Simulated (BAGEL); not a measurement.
# AlH3Se (SMILES [AlH2][SeH]): a first try and a second

Aim: energy and gradient of AlH3Se at PBE exchange/6-31G* (density fitting with svp-jkfit, spherical functions).

Program for the calculation: BAGEL 1.2.2.

4 further runs of the same task are left out: 2 that didn't finish, 2 set aside as unsound or not needed.

### Step 1. The system as given

AlH3Se: 5 atoms, total charge 0, spin state singlet. SMILES: `[AlH2][SeH]`. The shape is that of a PBE0-D4/def2-TZVP optimisation.

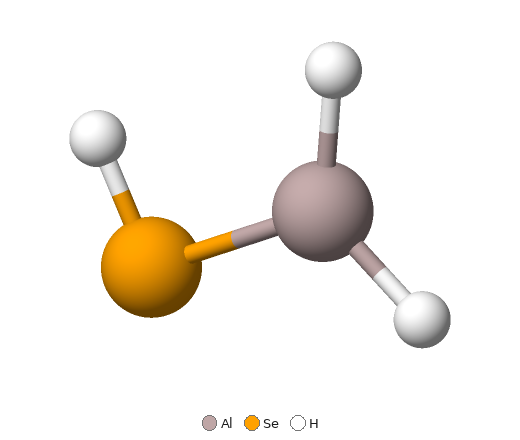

Viewed from a chosen angle; aluminium light grey, selenium orange, hydrogen white.

### Step 2. First attempt

File input.json:

```json
{ "bagel": [

{
  "title": "molecule",
  "basis": "6-31gs.json",
  "df_basis": "svp",
  "finite_nucleus": true,
  "geometry": [
    { "atom": "Al", "xyz": [ -0.82240881, -1.00287765,  0.31520632 ] },
    { "atom": "Se", "xyz": [  1.64462865,  2.54470520,  0.98813779 ] },
    { "atom": "H", "xyz": [ -2.33721327, -2.02710921,  2.67415144 ] },
    { "atom": "H", "xyz": [ -0.89591916, -2.23176655, -2.40524341 ] },
    { "atom": "H", "xyz": [  2.50502095,  2.57777541, -1.65067577 ] }
  ]
},
{
  "title": "force",
  "method": [
    { "title": "ks", "xc_func": "pbex" }
  ]
}

]}
```

The basis set 6-31G* is read from a file made from the Basis Set Exchange's data (not shown).

The run is started by

```
$ BAGEL_NUM_THREADS=1 BAGEL input.json > input.out
```

Log:

```text
* using 1 threads per process

  ===============================================================
  ===============================================================

  *** Geometry ***

  { "atom" : "Al", "xyz" : [     -0.822409,     -1.002878,      0.315206 ] },
  { "atom" : "Se", "xyz" : [      1.644629,      2.544705,      0.988138 ] },
  { "atom" : "H", "xyz" : [     -2.337213,     -2.027109,      2.674151 ] },
  { "atom" : "H", "xyz" : [     -0.895919,     -2.231767,     -2.405243 ] },
  { "atom" : "H", "xyz" : [      2.505021,      2.577775,     -1.650676 ] },

  Number of auxiliary basis functions:       65

  Since a DF basis is specified, we compute 2- and 3-index integrals:
    o Being stored without compression. Storage requirement is 0.002 GB

  Number of basis functions:       56
  Number of electrons      :       50

    * METHOD: MOLECULE                             0.04

  The gradients will be computed analytically.

  *** Kohn-Sham DFT ***

    * Removing 6862 points whose weight is below 1.00e-10
    * Grid points: 67668

  === Nuclear Repulsion ===
   135.7071603877

       - DIIS with orbital gradients will be used.

  === KS iteration (pbex / 6-31gs.json) ===
      0      -2572.09193947          0.14509958           0.22
      1      -2289.42671266          0.28179819           0.24
      2      -2476.44832229          0.15645423           0.24
      3      -2506.51437641          0.20243964           0.24
      4      -2642.32667924          0.12620571           0.24
      5      -2645.99067187          0.05113383           0.23
      6      -2645.75465807          0.04036905           0.23
      7      -2646.40632832          0.01697231           0.23
      8      -2646.49374434          0.00658921           0.22
      9      -2646.49955660          0.00191716           0.23
     10      -2646.50100470          0.00050450           0.23
     11      -2646.50109174          0.00022607           0.22
     12      -2646.50110682          0.00004016           0.22
     13      -2646.50110740          0.00001897           0.22
     14      -2646.50110760          0.00000237           0.22
     15      -2646.50110760          0.00000141           0.22
     16      -2646.50110760          0.00000040           0.22
     17      -2646.50110760          0.00000010           0.22
     18      -2646.50110760          0.00000005           0.22
     19      -2646.50110760          0.00000002           0.23
     20      -2646.50110760          0.00000001           0.25
     21      -2646.50110760          0.00000000           0.23
    * SCF iteration converged.

    * Permanent dipole moment:
           (    0.078707,     0.262169,     0.376745) a.u.

  * Nuclear energy gradient

    o Atom   0
        x          0.0065793326
        y          0.0086444731
        z         -0.0001483051
    o Atom   1
        x         -0.0014632790
        y         -0.0154355162
        z         -0.0321686609
    o Atom   2
        x          0.0025384822
        y          0.0054567431
        z          0.0050590228
    o Atom   3
        x          0.0026968452
        y          0.0018470995
        z         -0.0042012876
    o Atom   4
        x         -0.0103473339
        y         -0.0005172217
        z          0.0314527490
  * Gradient computed with                              3.25

    * METHOD: FORCE                                8.58

  ===============================================================
```

Wall time 9 s (1 thread of Intel Xeon Platinum 8488C (Sapphire Rapids), shared host); peak memory 0.52 GiB.

### Step 3. What went wrong

The program ended normally, but the settings are unsound, so its numbers aren't properties of the molecule.

Cause: the fitting set doesn't suit the orbital basis or method. To mend it: integral approximation svp-jkfit in place of svp.

### Step 4. Second attempt

File calc.json:

```json
{ "bagel": [

{
  "title": "molecule",
  "basis": "6-31gs.json",
  "df_basis": "svp-jkfit",
  "angstrom": false,
  "finite_nucleus": true,
  "geometry": [
    { "atom": "Al", "xyz": [    -0.82240881,    -1.00287765,     0.31520632 ] },
    { "atom": "Se", "xyz": [     1.64462865,     2.54470520,     0.98813779 ] },
    { "atom": "H", "xyz": [    -2.33721327,    -2.02710921,     2.67415144 ] },
    { "atom": "H", "xyz": [    -0.89591916,    -2.23176655,    -2.40524341 ] },
    { "atom": "H", "xyz": [     2.50502095,     2.57777541,    -1.65067577 ] }
  ]
},

{
  "title": "force",
  "method": [
    {
      "title": "ks",
      "xc_func": "pbex",
      "charge": 0
    }
  ]
}

]}
```

The basis set 6-31G* is read from a file made from the Basis Set Exchange's data (not shown).

The run is started by

```
$ BAGEL_NUM_THREADS=1 BAGEL calc.json > calc.out
```

Log:

```text
* using 1 threads per process

  ===============================================================
  ===============================================================

  *** Geometry ***

  { "atom" : "Al", "xyz" : [     -0.822409,     -1.002878,      0.315206 ] },
  { "atom" : "Se", "xyz" : [      1.644629,      2.544705,      0.988138 ] },
  { "atom" : "H", "xyz" : [     -2.337213,     -2.027109,      2.674151 ] },
  { "atom" : "H", "xyz" : [     -0.895919,     -2.231767,     -2.405243 ] },
  { "atom" : "H", "xyz" : [      2.505021,      2.577775,     -1.650676 ] },

  Number of auxiliary basis functions:      448

  Since a DF basis is specified, we compute 2- and 3-index integrals:
    o Being stored without compression. Storage requirement is 0.011 GB

  Number of basis functions:       56
  Number of electrons      :       50

    * METHOD: MOLECULE                             0.33

  The gradients will be computed analytically.

  *** Kohn-Sham DFT ***

    * Removing 6862 points whose weight is below 1.00e-10
    * Grid points: 67668

  === Nuclear Repulsion ===
   135.7071603877

       - DIIS with orbital gradients will be used.

  === KS iteration (pbex / 6-31gs.json) ===
      0      -2568.51642833          0.14502825           0.27
      1      -2284.74427156          0.26260639           0.25
      2      -2472.35570560          0.15421519           0.23
      3      -2504.40530881          0.19351981           0.21
      4      -2636.31592457          0.14979588           0.23
      5      -2641.59295046          0.08442720           0.23
      6      -2639.50884276          0.06803429           0.24
      7      -2642.65043367          0.02297522           0.25
      8      -2642.73206791          0.00964998           0.21
      9      -2642.76453235          0.00252326           0.16
     10      -2642.76630898          0.00082763           0.18
     11      -2642.76656239          0.00032476           0.24
     12      -2642.76662533          0.00003192           0.24
     13      -2642.76662584          0.00000827           0.24
     14      -2642.76662586          0.00000338           0.24
     15      -2642.76662587          0.00000137           0.24
     16      -2642.76662587          0.00000026           0.20
     17      -2642.76662587          0.00000013           0.20
     18      -2642.76662587          0.00000012           0.20
     19      -2642.76662587          0.00000002           0.20
     20      -2642.76662587          0.00000001           0.20
    * SCF iteration converged.

    * Permanent dipole moment:
           (    0.010163,     0.130072,     0.278033) a.u.

  * Nuclear energy gradient

    o Atom   0
        x          0.0050898478
        y          0.0070476900
        z          0.0007387672
    o Atom   1
        x         -0.0036569461
        y         -0.0130965960
        z         -0.0196631869
    o Atom   2
        x          0.0047518942
        y          0.0032520651
        z         -0.0072758232
    o Atom   3
        x          0.0002908440
        y          0.0039616672
        z          0.0085451261
    o Atom   4
        x         -0.0064689249
        y         -0.0011701214
        z          0.0176454741
  * Gradient computed with                              4.12

    * METHOD: FORCE                                9.13

  ===============================================================
```

Run time: 9.9 s. Hardware: 1 thread of Intel Xeon Platinum 8488C (Sapphire Rapids), shared host; peak memory 0.58 GiB.

### Step 5. What came out

At PBE exchange/6-31G* (density fitting with svp-jkfit, spherical functions):

| quantity | value |
| --- | --- |
| total energy | -2642.76663 Eh |
| dipole moment | 0.78 D |
| largest force on an atom | 1.229 eV/Å |

The first attempt's energy was -101.620 eV off this one. The largest force is 1.23 eV/Å: the shape isn't a stationary point for this species at this level.
